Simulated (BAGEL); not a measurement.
**ZnAlH3O (SMILES [OH][AlH][ZnH]) at HF/3-21G (density fitting with qzvpp-jkfit)**

What is the vertical singlet–triplet gap of ZnAlH3O at HF/3-21G (density fitting with qzvpp-jkfit)? 

The results are computed with BAGEL 1.2.2.

10 further runs of the same task are left out: 2 for a known fault of the program, 8 that didn't finish. Runs told in other sessions of the task aren't counted.

## (1) Starting point

The species is ZnAlH3O (6 atoms), meant as a singlet with charge 0. As SMILES, `[OH][AlH][ZnH]`. The shape comes from GFN2-xTB, which is rough for such elements, and wasn't checked as a minimum. This is one conformer, not always the lowest.

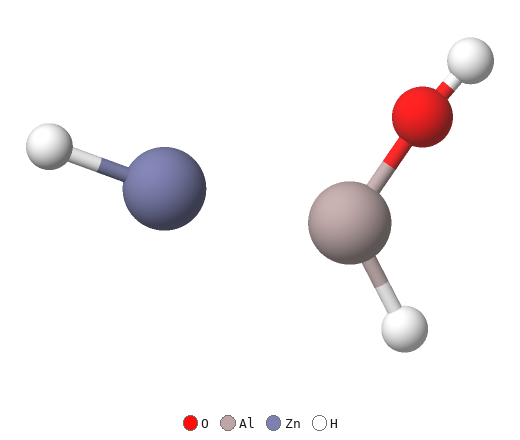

Viewed from a chosen angle; oxygen red, aluminium light grey, zinc blue, hydrogen white.

## (2) The energy at HF/3-21G (density fitting with qzvpp-jkfit)

input.json

```json
{ "bagel": [

{
  "title": "molecule",
  "basis": "3-21g",
  "df_basis": "qzvpp-jkfit",
  "angstrom": true,
  "geometry": [
    { "atom": "O", "xyz": [      -1.340940,      -0.558630,      -0.769130 ] },
    { "atom": "Al", "xyz": [      -0.108520,       0.521700,      -0.580810 ] },
    { "atom": "Zn", "xyz": [       1.366890,       0.005720,       1.322370 ] },
    { "atom": "H", "xyz": [      -2.077920,      -1.126140,      -0.962690 ] },
    { "atom": "H", "xyz": [      -0.008870,       1.697680,      -1.609220 ] },
    { "atom": "H", "xyz": [       2.169360,      -0.540320,       2.599480 ] }
  ]
},

{ "title": "hf" },

{ "title": "print", "file": "orbitals.molden", "orbitals": true }

]}
```

Command:

```console
$ BAGEL_NUM_THREADS=1 BAGEL input.json > input.out
```

Output:

```text
* using 1 threads per process

  ===============================================================
  ===============================================================

  *** Geometry ***

  { "atom" : "O", "xyz" : [     -2.534009,     -1.055658,     -1.453445 ] },
  { "atom" : "Al", "xyz" : [     -0.205073,      0.985870,     -1.097572 ] },
  { "atom" : "Zn", "xyz" : [      2.583048,      0.010809,      2.498917 ] },
  { "atom" : "H", "xyz" : [     -3.926700,     -2.128096,     -1.819220 ] },
  { "atom" : "H", "xyz" : [     -0.016762,      3.208150,     -3.040985 ] },
  { "atom" : "H", "xyz" : [      4.099496,     -1.021057,      4.912305 ] },

  Number of auxiliary basis functions:      523

  Since a DF basis is specified, we compute 2- and 3-index integrals:
    o Being stored without compression. Storage requirement is 0.013 GB

  Number of basis functions:       55
  Number of electrons      :       54

    * METHOD: MOLECULE                             0.26

  *** RHF ***

  === Nuclear Repulsion ===
   187.6812030773

      * DIIS with orbital gradients will be used.

  === RHF iteration (3-21g) ===
      0      -2085.60668132          0.02544002           0.06
      1      -2085.70313976          0.01701280           0.05
      2      -2085.75846906          0.00137392           0.05
      3      -2085.75975399          0.00022541           0.05
      4      -2085.75979888          0.00005881           0.05
      5      -2085.75980096          0.00002804           0.05
      6      -2085.75980137          0.00000555           0.05
      7      -2085.75980140          0.00000125           0.05
      8      -2085.75980140          0.00000035           0.05
      9      -2085.75980140          0.00000013           0.05
     10      -2085.75980140          0.00000004           0.05
     11      -2085.75980140          0.00000001           0.05
     12      -2085.75980140          0.00000001           0.05
    * SCF iteration converged.

    * Permanent dipole moment:
           (    0.422196,     0.158884,     0.246445) a.u.

    * METHOD: HF                                   0.88

    * METHOD: PRINT                                0.01

  ===============================================================
```

Wall time 1.3 s (1 thread of Arm Neoverse V1, shared host); peak memory 0.093 GiB.

## (3) The triplet at the same level

calc.json

```json
{ "bagel": [

{
  "title": "molecule",
  "basis": "3-21g",
  "df_basis": "qzvpp-jkfit",
  "angstrom": "true",
  "geometry": [
    { "atom": "O", "xyz": [      -1.340940,      -0.558630,      -0.769130 ] },
    { "atom": "Al", "xyz": [      -0.108520,       0.521700,      -0.580810 ] },
    { "atom": "Zn", "xyz": [       1.366890,       0.005720,       1.322370 ] },
    { "atom": "H", "xyz": [      -2.077920,      -1.126140,      -0.962690 ] },
    { "atom": "H", "xyz": [      -0.008870,       1.697680,      -1.609220 ] },
    { "atom": "H", "xyz": [       2.169360,      -0.540320,       2.599480 ] }
  ]
},

{ "title": "uhf", "nopen": 2 },

{ "title": "print", "file": "orbitals.molden", "orbitals": "true" }

]}
```

Command:

```console
$ BAGEL_NUM_THREADS=1 BAGEL calc.json > calc.out
```

Output:

```text
* using 1 threads per process

  ===============================================================
  ===============================================================

  *** Geometry ***

  { "atom" : "O", "xyz" : [     -2.534009,     -1.055658,     -1.453445 ] },
  { "atom" : "Al", "xyz" : [     -0.205073,      0.985870,     -1.097572 ] },
  { "atom" : "Zn", "xyz" : [      2.583048,      0.010809,      2.498917 ] },
  { "atom" : "H", "xyz" : [     -3.926700,     -2.128096,     -1.819220 ] },
  { "atom" : "H", "xyz" : [     -0.016762,      3.208150,     -3.040985 ] },
  { "atom" : "H", "xyz" : [      4.099496,     -1.021057,      4.912305 ] },

  Number of auxiliary basis functions:      523

  Since a DF basis is specified, we compute 2- and 3-index integrals:
    o Being stored without compression. Storage requirement is 0.013 GB

  Number of basis functions:       55
  Number of electrons      :       54

    * METHOD: MOLECULE                             0.22

  *** Open-shell HF ***

  === Nuclear Repulsion ===
   187.6812030773

      * DIIS with orbital gradients will be used.

  === UHF iteration (3-21g) ===
      0      -2085.47966299          0.05073216           0.11
      1      -2085.58493729          0.03607421           0.10
      2      -2085.62732756          0.02426496           0.10
      3      -2085.65555478          0.00177632           0.10
      4      -2085.65679285          0.00076929           0.10
      5      -2085.65720259          0.00026790           0.10
      6      -2085.65732852          0.00013066           0.10
      7      -2085.65737380          0.00007665           0.10
      8      -2085.65739853          0.00005222           0.10
      9      -2085.65741205          0.00003372           0.10
     10      -2085.65741459          0.00001826           0.10
     11      -2085.65741478          0.00000836           0.10
     12      -2085.65741507          0.00000505           0.10
     13      -2085.65741512          0.00000290           0.10
     14      -2085.65741512          0.00000165           0.10
     15      -2085.65741513          0.00000105           0.10
     16      -2085.65741513          0.00000089           0.10
     17      -2085.65741513          0.00000067           0.10
     18      -2085.65741513          0.00000031           0.10
     19      -2085.65741513          0.00000023           0.10
     20      -2085.65741513          0.00000018           0.10
     21      -2085.65741513          0.00000011           0.10
     22      -2085.65741513          0.00000005           0.10
     23      -2085.65741513          0.00000004           0.10
     24      -2085.65741513          0.00000003           0.10
     25      -2085.65741513          0.00000001           0.10
     26      -2085.65741513          0.00000001           0.10
    * SCF iteration converged.

    * S^2 (UHF) is 2.0096

    * Permanent dipole moment:
           (    0.348259,    -0.001285,     0.328489) a.u.

    * METHOD: UHF                                  2.96

    * METHOD: PRINT                                0.01

  ===============================================================
```

It took 3.3 s on 1 thread of Arm Neoverse V1, shared host; peak memory 0.093 GiB.

## (4) What came out

At HF/3-21G (density fitting with qzvpp-jkfit):

| quantity | value |
| --- | --- |
| singlet: total energy | -2085.75980 Eh |
| singlet: dipole moment | 1.31 D |
| singlet: HOMO energy | -8.33 eV |
| singlet: LUMO energy | 0.77 eV |
| singlet: HOMO–LUMO gap | 9.10 eV |
| triplet: total energy | -2085.65742 Eh |
| triplet: dipole moment | 1.22 D |
| triplet: ⟨S²⟩ | 2.010 |
| vertical energy of the triplet above the singlet | 2.786 eV |

In words: At this shape the triplet lies 2.79 eV (269 kJ/mol) above the singlet.
